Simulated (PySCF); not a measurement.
SiO (charge +1, doublet)

```xyz
2

Si    0.0000    0.0000   -0.5522
O     0.0000    0.0000    0.9658
```

These are results of PySCF 2.14.0, PBE0/pcseg-2, non-relativistic, at a bond length of 1.518 Å, not measurements.

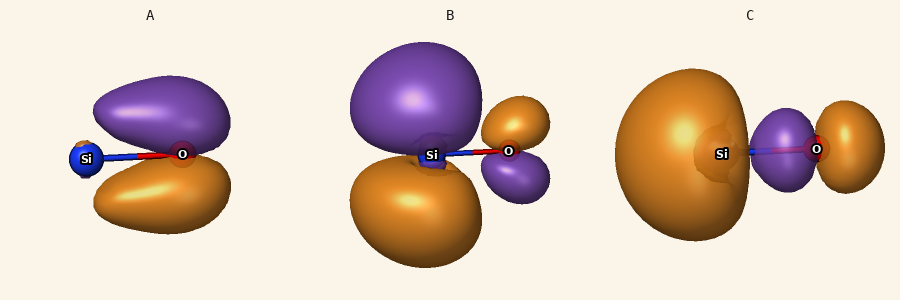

Figure 1. Three frontier α-spin orbitals, each drawn at the value that holds 80 % of its norm (orange and purple are the two phases), in no order; of a degenerate pair one member is drawn.

### Name the orbitals and rank them from lowest to highest energy.

Orbital C: σ, occupied in this spin, −18.28 eV; mainly on Si (70 %).
Orbital A: π, occupied in this spin, −18.21 eV; mainly on O (85 %).
Orbital B: π, empty in this spin, −9.87 eV; mainly on Si (90 %).

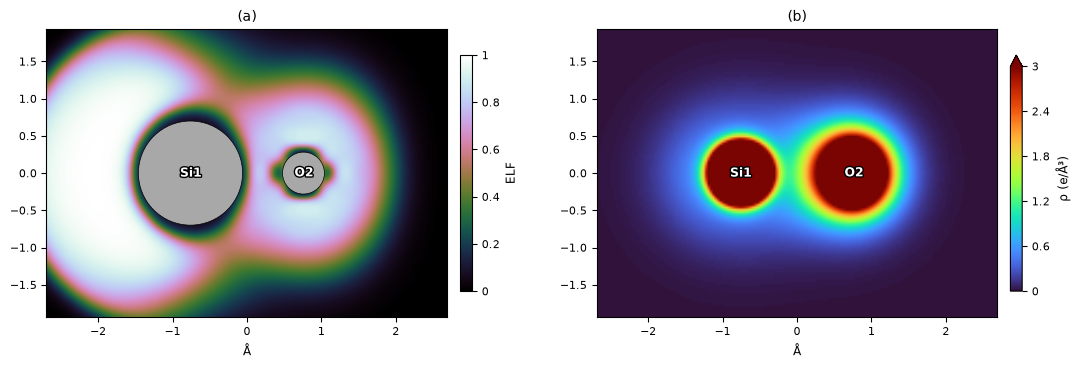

Figure 2. (a) electron localisation function; (b) total electron density on a plane that holds the molecular axis. Grey discs cover the atomic cores in the ELF map.

### What does the map show?

- The section cuts through Si and O sites.
- Si–O (1.52 Å): ρ is about 1.4 e/Å³ halfway; the ELF peaks at about 0.80 in the valence shell of O, 0.6 Å from its nucleus, and is about 0.40 at the midpoint.
- The ELF also peaks beside O2 and Si1, away from the bonds: non-bonding electrons, paired or unpaired.

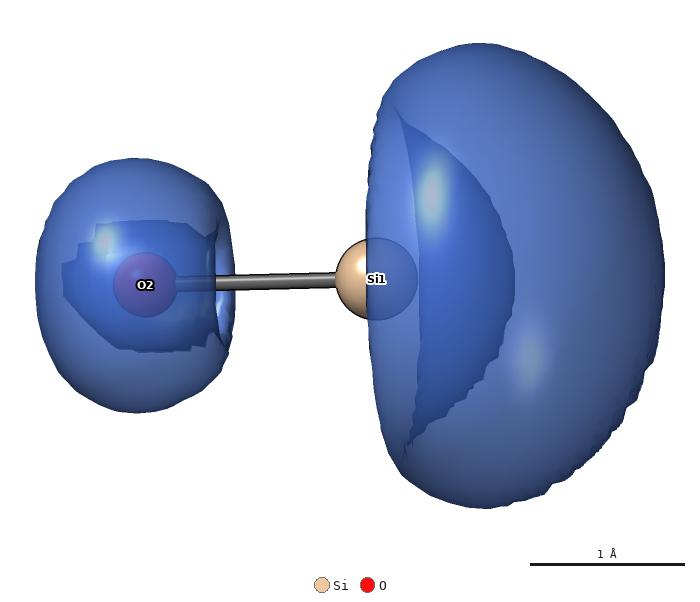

Figure 3. Isosurface of the electron localisation function at 0.8 (blue), seen from one side. Core shells and regions of very low density are left out.

### What do the ELF domains correspond to?

The surface consists of one lobe on Si, pointing away from the bonds (non-bonding electrons) and one region wrapped around O (its lone pairs, merged into a ring or cap).
